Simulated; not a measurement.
# LiTi12: molecular dynamics (part 1 of 2)

The run: molecular dynamics of LiTi12 (defect cell, 13 atoms in the cell). Method and program: DFT PBE, scalar-relativistic, plane waves, PAW, no spin polarisation.

One setting was made poor on purpose. It belongs to a series of runs on one base structure; here: dynamics from the last frame of the run before. Figures and captions count atoms from 1; the log counts them from 0 in places.

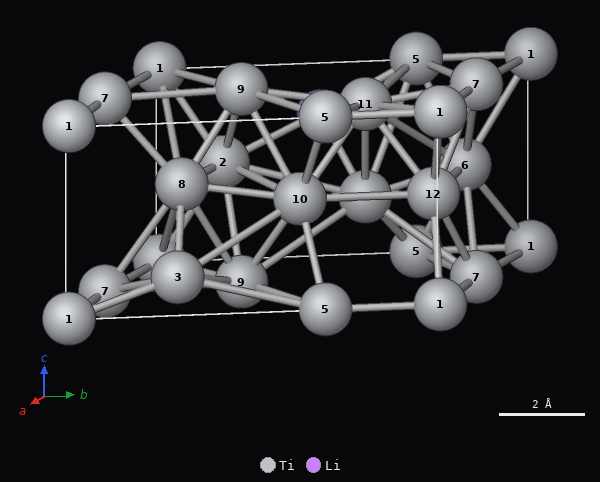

**Figure 1.** The starting structure (ball-and-stick view of the cell of the calculation, seen slightly off an axis; atoms are numbered from 1 in the order of the input). An atom can appear more than once, as a periodic image.

The input:
```yaml
crystal:
  lattice:
    - [5.9, 0.0, 0.0]
    - [-4.425, 7.664325, 0.0]
    - [0.0, 0.0, 4.6846]
  atoms:
    - { symbol: Ti, position: [0.03621181, 0.01749642, 0.01566466] }
    - { symbol: Ti, position: [0.1845635, 0.22442496, 0.55834191] }
    - { symbol: Ti, position: [-0.06703153, 0.28485179, 0.17981154] }
    - { symbol: Ti, position: [0.24489509, 0.62191938, 0.36616326] }
    - { symbol: Ti, position: [-0.00093315, 0.69913664, 0.00298409] }
    - { symbol: Ti, position: [0.15108327, 0.867356, 0.48616603] }
    - { symbol: Ti, position: [0.50947982, -0.01403561, 0.00239385] }
    - { symbol: Ti, position: [0.60360203, 0.21533895, 0.5688819] }
    - { symbol: Ti, position: [0.50049567, 0.35106853, 0.02167146] }
    - { symbol: Ti, position: [0.69411882, 0.55603691, 0.49540844] }
    - { symbol: Ti, position: [0.52567181, 0.69095055, -0.07321023] }
    - { symbol: Ti, position: [0.70448391, 0.91765655, 0.49907812] }
    - { symbol: Li, position: [0.07889939, 0.45976758, 0.7646594] }
basis:
  ecutwfc: 420.0
kpoints:
  mp_grid: { grid: [3, 2, 3] }
hamiltonian:
  xc: pbe
scf:
  occupations: { method: fermi_dirac, width: 0.1 }
  lower_state_search: "off"
  max_iter: 96
md:
  timestep: 3
  n_steps: 200
  ensemble: nvt_langevin
  temperature: 840.0
  initial_velocities: maxwell_boltzmann
  seed: 514627
  friction: 0.01
```

Command:
```bash
dft run input.yaml --threads 2 --pin off --max-ram 5120MiB --backend cpu --events-out ev --progress --plain --runs-dir out
```

Log:
```
Warning: md: disabling space-group detection — thermal motion breaks the input geometry's symmetry, so no spatial operation reduces the k-mesh or symmetrises the density; time reversal is kept, so that k and −k are solved as one point where they differ and the mesh holds both, and exact exchange and, on two spinor components, a DFT+U term hold to it where the run has them: on two components no moment then forms, and a state that bears one, which a typed moment (crystal.atoms[].spin; refused beside efield: under a hybrid functional) reaches, can lie lower, under hf by electronvolts; crystal.symmetry.detect: false (a key that needs symmetry detection or time reversal refuses this as the deck is read) with time_reversal: false beside it drops time reversal too
Engine: dft, x86_64-unknown-linux-gnu
Pseudopotentials: kind: paw
Pseudopotential: Ti, paw, valence charge 12, recommended cutoff 420 eV (normal), Ti.paw
Pseudopotential: Li, paw, valence charge 3, recommended cutoff 420 eV (normal), Li.paw
Functional definition: PBE
  parameter kappa = 0.804
  parameter beta = 0.06672455060314922
  exchange = pbe_x(kappa = kappa, mu = beta*pi^2/3)
  correlation = pbe_c(beta = beta)
Crystal: 13 atoms, lattice volume = 211.835 Å³
Basis set: ecut = 420 eV, 4161 PW (Γ), exchange–correlation on 80×120×64 points (8 copies of the dense FFT grid, shifted against one another)
Bands: 89, of which v1, the nominal top of the filled ones, is band 74 counted from 1 (73 counted from 0)
Symmetry: 1 space group operations
k-points: 10 of 18 (time reversal used)
Non-local potential: Ti, projectors of the file, l = 0: 3, l = 1: 2, l = 2: 3, l = 3: 1
Non-local potential: Li, projectors of the file, l = 0: 3, l = 1: 2, l = 2: 1
PAW form: soft (Blöchl's): semilocal exchange-correlation on the pseudo side does not see the compensation charge
PAW one-centre angular grid: Ti, 590 points (default); XC on 64 Gauss nodes
PAW one-centre angular grid: Li, 110 points (default); XC on 64 Gauss nodes
Initial density: superposition of atomic densities (neutral atoms: chi_scale 0, normalization atom), corrected by the library's trained network
Initial wavefunctions: pseudopotential atomic-orbital guess
Functional: x = pbe(κ = 0.804, μ = 0.2195149727645171), c = pbe(β = 0.06672455060314922)
SCF iter   1: F=—  HF=-30197.741066 eV  |F-HF|=—  |Δ(HF+E_count)|=         —  Δρ=8.02e-3  dr2=3.09e-1  ethr=1.77e-3  ⟨swp⟩=7.1  Hψ=3698  notcnv=0
preconditioner: auto → Kerker (q_TF=auto, 2.567 Å⁻¹)  [metal: Δε(μ)=0.016 eV  Ē_g=2.409 eV  σ=0.100 eV  W_gap=0.04  n_scr=64 (ndim 8)  ℏωp=17.9 eV  f_vac=0.000  D(μ)=17.35/eV (n_scr^D=204)]
SCF iter   2: F=—  HF=-30197.734314 eV  |F-HF|=—  |Δ(HF+E_count)|=   6.75e-3  Δρ=3.66e-3  dr2=4.94e-2  ethr=2.10e-4  ⟨swp⟩=1.1  Hψ=1031  notcnv=0
SCF iter   3: F=—  HF=-30197.731506 eV  |F-HF|=—  |Δ(HF+E_count)|=   2.81e-3  Δρ=9.91e-4  dr2=2.49e-3  ethr=3.36e-5  ⟨swp⟩=1.9  Hψ=932  notcnv=0
SCF iter   4: F=—  HF=-30197.731267 eV  |F-HF|=—  |Δ(HF+E_count)|=   2.39e-4  Δρ=2.76e-4  dr2=2.21e-4  ethr=1.69e-6  ⟨swp⟩=2.0  Hψ=1136  notcnv=0
SCF iter   5: F=—  HF=-30197.731218 eV  |F-HF|=—  |Δ(HF+E_count)|=   4.83e-5  Δρ=7.32e-5  dr2=1.55e-5  ethr=1.50e-7  ⟨swp⟩=2.0  Hψ=1148  notcnv=0
SCF iter   6: F=—  HF=-30197.731266 eV  |F-HF|=—  |Δ(HF+E_count)|=   4.74e-5  Δρ=2.36e-5  dr2=1.57e-6  ethr=1.05e-8  ⟨swp⟩=2.0  Hψ=1593  notcnv=0
SCF iter   7: F=—  HF=-30197.731266 eV  |F-HF|=—  |Δ(HF+E_count)|=   7.09e-8  Δρ=6.63e-6  dr2=1.34e-7  ethr=1.07e-9  ⟨swp⟩=2.0  Hψ=1529  notcnv=0
SCF iter   8: F=-30197.731266 eV  HF=-30197.731266 eV  |F-HF|=4.10e-9  |Δ(HF+E_count)|=   1.97e-8  Δρ=1.74e-6  dr2=7.99e-9  ethr=8.84e-12  ⟨swp⟩=4.0  Hψ=2724  notcnv=0
SCF 1 converged in 8 iterations: F = -30197.731266 eV  dr2 = 7.99e-9
  greatest PAW one-centre occupation: 1.000 electrons in one spin orbital (limit 2), on the Li atom at site 12 (counted from 0), in its partial waves of l = 0
md step     0: t =     0.00 fs  T =   775.4 K  F+E_penalty+E_count = -30197.73126569 eV  E_kin = 1.302941 eV  (8 SCF iters)
Initial density: handed on by an earlier stage of this run
Initial wavefunctions: those handed on with the density
iter 1 solved again at ethr=1.77e-4 eV; its pass at ethr=3.10e-3 eV (dr2=2.59e-1 eV) is discarded
SCF iter   1: F=—  HF=-30197.791251 eV  |F-HF|=—  |Δ(HF+E_count)|=         —  Δρ=5.35e-3  dr2=2.60e-1  ethr=1.77e-4  ⟨swp⟩=1.0  Hψ=4820  notcnv=0
preconditioner: auto → Kerker (q_TF=auto, 2.567 Å⁻¹)  [metal: Δε(μ)=0.014 eV  Ē_g=2.406 eV  σ=0.100 eV  W_gap=0.04  n_scr=64 (ndim 8)  ℏωp=17.9 eV  f_vac=0.000  D(μ)=17.37/eV (n_scr^D=204)]
SCF iter   2: F=—  HF=-30197.780181 eV  |F-HF|=—  |Δ(HF+E_count)|=   1.11e-2  Δρ=2.20e-3  dr2=5.01e-2  ethr=1.77e-4  ⟨swp⟩=1.0  Hψ=890  notcnv=0
SCF iter   3: F=—  HF=-30197.776951 eV  |F-HF|=—  |Δ(HF+E_count)|=   3.23e-3  Δρ=4.30e-4  dr2=7.11e-4  ethr=3.41e-5  ⟨swp⟩=1.0  Hψ=890  notcnv=0
SCF iter   4: F=—  HF=-30197.776861 eV  |F-HF|=—  |Δ(HF+E_count)|=   9.00e-5  Δρ=1.28e-4  dr2=5.73e-5  ethr=4.84e-7  ⟨swp⟩=2.0  Hψ=1142  notcnv=0
SCF iter   5: F=—  HF=-30197.776913 eV  |F-HF|=—  |Δ(HF+E_count)|=   5.15e-5  Δρ=3.18e-5  dr2=3.22e-6  ethr=3.90e-8  ⟨swp⟩=2.0  Hψ=1167  notcnv=0
SCF iter   6: F=—  HF=-30197.776909 eV  |F-HF|=—  |Δ(HF+E_count)|=   3.84e-6  Δρ=1.01e-5  dr2=3.50e-7  ethr=2.19e-9  ⟨swp⟩=2.0  Hψ=1146  notcnv=0
SCF iter   7: F=—  HF=-30197.776909 eV  |F-HF|=—  |Δ(HF+E_count)|=   4.31e-8  Δρ=2.67e-6  dr2=2.97e-8  ethr=2.38e-10  ⟨swp⟩=2.0  Hψ=1074  notcnv=0
SCF iter   8: F=-30197.776909 eV  HF=-30197.776909 eV  |F-HF|=2.28e-9  |Δ(HF+E_count)|=   2.71e-9  Δρ=8.51e-7  dr2=2.74e-9  ethr=8.84e-12  ⟨swp⟩=3.3  Hψ=2453  notcnv=0
SCF 2 converged in 8 iterations: F = -30197.776909 eV  dr2 = 2.74e-9
md step     1: t =     3.00 fs  T =   940.0 K  F+E_penalty+E_count = -30197.77690870 eV  E_kin = 1.579530 eV  (8 SCF iters)
[... from here on the SCF iterations and repeated set-up lines of each step are left out, up to the last step ...]
md step     2: t =     6.00 fs  T =   965.4 K  F+E_penalty+E_count = -30197.80691442 eV  E_kin = 1.622247 eV  (8 SCF iters)
md step     3: t =     9.00 fs  T =   967.0 K  F+E_penalty+E_count = -30197.81806348 eV  E_kin = 1.624944 eV  (8 SCF iters)
md step     4: t =    12.00 fs  T =  1200.7 K  F+E_penalty+E_count = -30197.80965426 eV  E_kin = 2.017708 eV  (8 SCF iters)
md step     5: t =    15.00 fs  T =  1204.9 K  F+E_penalty+E_count = -30197.77909714 eV  E_kin = 2.024737 eV  (6 SCF iters)
md step     6: t =    18.00 fs  T =   990.5 K  F+E_penalty+E_count = -30197.72560293 eV  E_kin = 1.664455 eV  (6 SCF iters)
md step     7: t =    21.00 fs  T =   995.4 K  F+E_penalty+E_count = -30197.65053835 eV  E_kin = 1.672650 eV  (6 SCF iters)
md step     8: t =    24.00 fs  T =   890.5 K  F+E_penalty+E_count = -30197.55854311 eV  E_kin = 1.496345 eV  (6 SCF iters)
md step     9: t =    27.00 fs  T =   822.2 K  F+E_penalty+E_count = -30197.45043207 eV  E_kin = 1.381542 eV  (6 SCF iters)
md step    10: t =    30.00 fs  T =   809.5 K  F+E_penalty+E_count = -30197.32454183 eV  E_kin = 1.360233 eV  (8 SCF iters)
md step    11: t =    33.00 fs  T =   712.1 K  F+E_penalty+E_count = -30197.18898544 eV  E_kin = 1.196612 eV  (6 SCF iters)
md step    12: t =    36.00 fs  T =   623.1 K  F+E_penalty+E_count = -30197.05151080 eV  E_kin = 1.047032 eV  (6 SCF iters)
md step    13: t =    39.00 fs  T =   519.1 K  F+E_penalty+E_count = -30196.92521104 eV  E_kin = 0.872315 eV  (6 SCF iters)
md step    14: t =    42.00 fs  T =   462.2 K  F+E_penalty+E_count = -30196.82449992 eV  E_kin = 0.776650 eV  (6 SCF iters)
md step    15: t =    45.00 fs  T =   586.6 K  F+E_penalty+E_count = -30196.75668271 eV  E_kin = 0.985637 eV  (6 SCF iters)
md step    16: t =    48.00 fs  T =   529.6 K  F+E_penalty+E_count = -30196.71597738 eV  E_kin = 0.889929 eV  (7 SCF iters)
md step    17: t =    51.00 fs  T =   356.5 K  F+E_penalty+E_count = -30196.69527437 eV  E_kin = 0.599110 eV  (6 SCF iters)
md step    18: t =    54.00 fs  T =   450.0 K  F+E_penalty+E_count = -30196.70975785 eV  E_kin = 0.756101 eV  (7 SCF iters)
md step    19: t =    57.00 fs  T =   492.6 K  F+E_penalty+E_count = -30196.76938678 eV  E_kin = 0.827807 eV  (6 SCF iters)
md step    20: t =    60.00 fs  T =   529.1 K  F+E_penalty+E_count = -30196.85579141 eV  E_kin = 0.889043 eV  (8 SCF iters)
md step    21: t =    63.00 fs  T =   535.2 K  F+E_penalty+E_count = -30196.93930713 eV  E_kin = 0.899401 eV  (6 SCF iters)
md step    22: t =    66.00 fs  T =   581.7 K  F+E_penalty+E_count = -30197.00853189 eV  E_kin = 0.977540 eV  (6 SCF iters)
md step    23: t =    69.00 fs  T =   710.6 K  F+E_penalty+E_count = -30197.06756373 eV  E_kin = 1.193998 eV  (7 SCF iters)
md step    24: t =    72.00 fs  T =   618.9 K  F+E_penalty+E_count = -30197.11996547 eV  E_kin = 1.039920 eV  (6 SCF iters)
md step    25: t =    75.00 fs  T =   682.6 K  F+E_penalty+E_count = -30197.16979178 eV  E_kin = 1.147049 eV  (6 SCF iters)
md step    26: t =    78.00 fs  T =   650.1 K  F+E_penalty+E_count = -30197.21163468 eV  E_kin = 1.092495 eV  (6 SCF iters)
md step    27: t =    81.00 fs  T =   675.8 K  F+E_penalty+E_count = -30197.23411740 eV  E_kin = 1.135620 eV  (6 SCF iters)
md step    28: t =    84.00 fs  T =   783.5 K  F+E_penalty+E_count = -30197.23753049 eV  E_kin = 1.316621 eV  (7 SCF iters)
md step    29: t =    87.00 fs  T =   767.9 K  F+E_penalty+E_count = -30197.22586031 eV  E_kin = 1.290294 eV  (6 SCF iters)
md step    30: t =    90.00 fs  T =   728.2 K  F+E_penalty+E_count = -30197.21723841 eV  E_kin = 1.223632 eV  (8 SCF iters)
md step    31: t =    93.00 fs  T =   697.9 K  F+E_penalty+E_count = -30197.22983392 eV  E_kin = 1.172669 eV  (6 SCF iters)
md step    32: t =    96.00 fs  T =   690.5 K  F+E_penalty+E_count = -30197.25149052 eV  E_kin = 1.160280 eV  (6 SCF iters)
md step    33: t =    99.00 fs  T =   718.3 K  F+E_penalty+E_count = -30197.26798869 eV  E_kin = 1.206937 eV  (6 SCF iters)
md step    34: t =   102.00 fs  T =   734.4 K  F+E_penalty+E_count = -30197.27627403 eV  E_kin = 1.234089 eV  (6 SCF iters)
md step    35: t =   105.00 fs  T =   692.5 K  F+E_penalty+E_count = -30197.27573288 eV  E_kin = 1.163722 eV  (6 SCF iters)
md step    36: t =   108.00 fs  T =   638.2 K  F+E_penalty+E_count = -30197.26859855 eV  E_kin = 1.072339 eV  (6 SCF iters)
md step    37: t =   111.00 fs  T =   625.8 K  F+E_penalty+E_count = -30197.25023439 eV  E_kin = 1.051653 eV  (6 SCF iters)
md step    38: t =   114.00 fs  T =   574.3 K  F+E_penalty+E_count = -30197.22766467 eV  E_kin = 0.965005 eV  (6 SCF iters)
md step    39: t =   117.00 fs  T =   488.5 K  F+E_penalty+E_count = -30197.22334161 eV  E_kin = 0.820796 eV  (7 SCF iters)
md step    40: t =   120.00 fs  T =   466.9 K  F+E_penalty+E_count = -30197.23862812 eV  E_kin = 0.784509 eV  (8 SCF iters)
md step    41: t =   123.00 fs  T =   507.5 K  F+E_penalty+E_count = -30197.26313034 eV  E_kin = 0.852754 eV  (6 SCF iters)
md step    42: t =   126.00 fs  T =   575.5 K  F+E_penalty+E_count = -30197.29882925 eV  E_kin = 0.967052 eV  (6 SCF iters)
md step    43: t =   129.00 fs  T =   580.7 K  F+E_penalty+E_count = -30197.34089333 eV  E_kin = 0.975874 eV  (6 SCF iters)
md step    44: t =   132.00 fs  T =   576.1 K  F+E_penalty+E_count = -30197.38063375 eV  E_kin = 0.968149 eV  (6 SCF iters)
md step    45: t =   135.00 fs  T =   588.4 K  F+E_penalty+E_count = -30197.41375351 eV  E_kin = 0.988802 eV  (6 SCF iters)
md step    46: t =   138.00 fs  T =   594.1 K  F+E_penalty+E_count = -30197.43367504 eV  E_kin = 0.998349 eV  (6 SCF iters)
md step    47: t =   141.00 fs  T =   634.2 K  F+E_penalty+E_count = -30197.44229234 eV  E_kin = 1.065717 eV  (6 SCF iters)
md step    48: t =   144.00 fs  T =   520.4 K  F+E_penalty+E_count = -30197.44315213 eV  E_kin = 0.874463 eV  (6 SCF iters)
md step    49: t =   147.00 fs  T =   562.0 K  F+E_penalty+E_count = -30197.44737590 eV  E_kin = 0.944410 eV  (7 SCF iters)
md step    50: t =   150.00 fs  T =   548.9 K  F+E_penalty+E_count = -30197.46101475 eV  E_kin = 0.922418 eV  (8 SCF iters)
md step    51: t =   153.00 fs  T =   525.0 K  F+E_penalty+E_count = -30197.48267669 eV  E_kin = 0.882222 eV  (6 SCF iters)
md step    52: t =   156.00 fs  T =   525.1 K  F+E_penalty+E_count = -30197.51368771 eV  E_kin = 0.882362 eV  (7 SCF iters)
md step    53: t =   159.00 fs  T =   485.2 K  F+E_penalty+E_count = -30197.54870258 eV  E_kin = 0.815346 eV  (6 SCF iters)
md step    54: t =   162.00 fs  T =   473.4 K  F+E_penalty+E_count = -30197.58314041 eV  E_kin = 0.795412 eV  (6 SCF iters)
md step    55: t =   165.00 fs  T =   609.1 K  F+E_penalty+E_count = -30197.61344821 eV  E_kin = 1.023573 eV  (6 SCF iters)
md step    56: t =   168.00 fs  T =   655.9 K  F+E_penalty+E_count = -30197.65183216 eV  E_kin = 1.102146 eV  (6 SCF iters)
md step    57: t =   171.00 fs  T =   761.7 K  F+E_penalty+E_count = -30197.70739499 eV  E_kin = 1.279879 eV  (6 SCF iters)
md step    58: t =   174.00 fs  T =   831.1 K  F+E_penalty+E_count = -30197.76730754 eV  E_kin = 1.396643 eV  (6 SCF iters)
md step    59: t =   177.00 fs  T =   885.9 K  F+E_penalty+E_count = -30197.82708986 eV  E_kin = 1.488688 eV  (6 SCF iters)
md step    60: t =   180.00 fs  T =   954.1 K  F+E_penalty+E_count = -30197.87423355 eV  E_kin = 1.603193 eV  (8 SCF iters)
md step    61: t =   183.00 fs  T =  1059.3 K  F+E_penalty+E_count = -30197.89186811 eV  E_kin = 1.779970 eV  (6 SCF iters)
md step    62: t =   186.00 fs  T =   920.2 K  F+E_penalty+E_count = -30197.86407114 eV  E_kin = 1.546203 eV  (6 SCF iters)
md step    63: t =   189.00 fs  T =   919.2 K  F+E_penalty+E_count = -30197.79492496 eV  E_kin = 1.544577 eV  (6 SCF iters)
md step    64: t =   192.00 fs  T =   846.6 K  F+E_penalty+E_count = -30197.69942791 eV  E_kin = 1.422675 eV  (6 SCF iters)
md step    65: t =   195.00 fs  T =   819.9 K  F+E_penalty+E_count = -30197.59933967 eV  E_kin = 1.377794 eV  (6 SCF iters)
md step    66: t =   198.00 fs  T =   767.0 K  F+E_penalty+E_count = -30197.50637349 eV  E_kin = 1.288789 eV  (6 SCF iters)
md step    67: t =   201.00 fs  T =   722.5 K  F+E_penalty+E_count = -30197.42972082 eV  E_kin = 1.214158 eV  (6 SCF iters)
md step    68: t =   204.00 fs  T =   813.0 K  F+E_penalty+E_count = -30197.38313848 eV  E_kin = 1.366145 eV  (6 SCF iters)
md step    69: t =   207.00 fs  T =   717.5 K  F+E_penalty+E_count = -30197.34372761 eV  E_kin = 1.205666 eV  (6 SCF iters)
md step    70: t =   210.00 fs  T =   733.9 K  F+E_penalty+E_count = -30197.29064156 eV  E_kin = 1.233204 eV  (8 SCF iters)
md step    71: t =   213.00 fs  T =   586.3 K  F+E_penalty+E_count = -30197.23179417 eV  E_kin = 0.985288 eV  (6 SCF iters)
md step    72: t =   216.00 fs  T =   578.4 K  F+E_penalty+E_count = -30197.18183733 eV  E_kin = 0.971911 eV  (6 SCF iters)
md step    73: t =   219.00 fs  T =   633.4 K  F+E_penalty+E_count = -30197.14545088 eV  E_kin = 1.064335 eV  (6 SCF iters)
md step    74: t =   222.00 fs  T =   700.3 K  F+E_penalty+E_count = -30197.11537221 eV  E_kin = 1.176764 eV  (6 SCF iters)
md step    75: t =   225.00 fs  T =   781.3 K  F+E_penalty+E_count = -30197.10051235 eV  E_kin = 1.312873 eV  (7 SCF iters)
md step    76: t =   228.00 fs  T =   827.7 K  F+E_penalty+E_count = -30197.10187640 eV  E_kin = 1.390932 eV  (6 SCF iters)
md step    77: t =   231.00 fs  T =   891.0 K  F+E_penalty+E_count = -30197.09420983 eV  E_kin = 1.497272 eV  (6 SCF iters)
md step    78: t =   234.00 fs  T =   823.3 K  F+E_penalty+E_count = -30197.06695649 eV  E_kin = 1.383493 eV  (6 SCF iters)
md step    79: t =   237.00 fs  T =   775.3 K  F+E_penalty+E_count = -30197.02449436 eV  E_kin = 1.302828 eV  (6 SCF iters)
md step    80: t =   240.00 fs  T =   701.7 K  F+E_penalty+E_count = -30196.96857136 eV  E_kin = 1.179050 eV  (8 SCF iters)
md step    81: t =   243.00 fs  T =   745.9 K  F+E_penalty+E_count = -30196.90703956 eV  E_kin = 1.253468 eV  (7 SCF iters)
md step    82: t =   246.00 fs  T =   756.9 K  F+E_penalty+E_count = -30196.84659383 eV  E_kin = 1.271962 eV  (7 SCF iters)
md step    83: t =   249.00 fs  T =   720.8 K  F+E_penalty+E_count = -30196.79540802 eV  E_kin = 1.211290 eV  (7 SCF iters)
md step    84: t =   252.00 fs  T =   705.3 K  F+E_penalty+E_count = -30196.76034306 eV  E_kin = 1.185152 eV  (6 SCF iters)
md step    85: t =   255.00 fs  T =   730.7 K  F+E_penalty+E_count = -30196.73090998 eV  E_kin = 1.227851 eV  (6 SCF iters)
md step    86: t =   258.00 fs  T =   762.4 K  F+E_penalty+E_count = -30196.69841176 eV  E_kin = 1.281134 eV  (6 SCF iters)
md step    87: t =   261.00 fs  T =   811.6 K  F+E_penalty+E_count = -30196.64823306 eV  E_kin = 1.363864 eV  (6 SCF iters)
md step    88: t =   264.00 fs  T =   822.0 K  F+E_penalty+E_count = -30196.58249090 eV  E_kin = 1.381279 eV  (6 SCF iters)
md step    89: t =   267.00 fs  T =   928.4 K  F+E_penalty+E_count = -30196.52680698 eV  E_kin = 1.560145 eV  (7 SCF iters)
md step    90: t =   270.00 fs  T =   918.3 K  F+E_penalty+E_count = -30196.49722792 eV  E_kin = 1.543054 eV  (8 SCF iters)
md step    91: t =   273.00 fs  T =  1022.6 K  F+E_penalty+E_count = -30196.50781812 eV  E_kin = 1.718424 eV  (7 SCF iters)
md step    92: t =   276.00 fs  T =  1059.8 K  F+E_penalty+E_count = -30196.55123343 eV  E_kin = 1.780786 eV  (7 SCF iters)
md step    93: t =   279.00 fs  T =   945.6 K  F+E_penalty+E_count = -30196.61977772 eV  E_kin = 1.589038 eV  (6 SCF iters)
md step    94: t =   282.00 fs  T =  1054.8 K  F+E_penalty+E_count = -30196.70502903 eV  E_kin = 1.772511 eV  (6 SCF iters)
```

Timing: the PBE dynamics run behind this (13 atoms in its input) took 21 min on 2 threads of Intel Xeon Platinum 8488C (Sapphire Rapids), with a peak memory of 0.75 GiB. The host was shared with other jobs. The program was a development build.
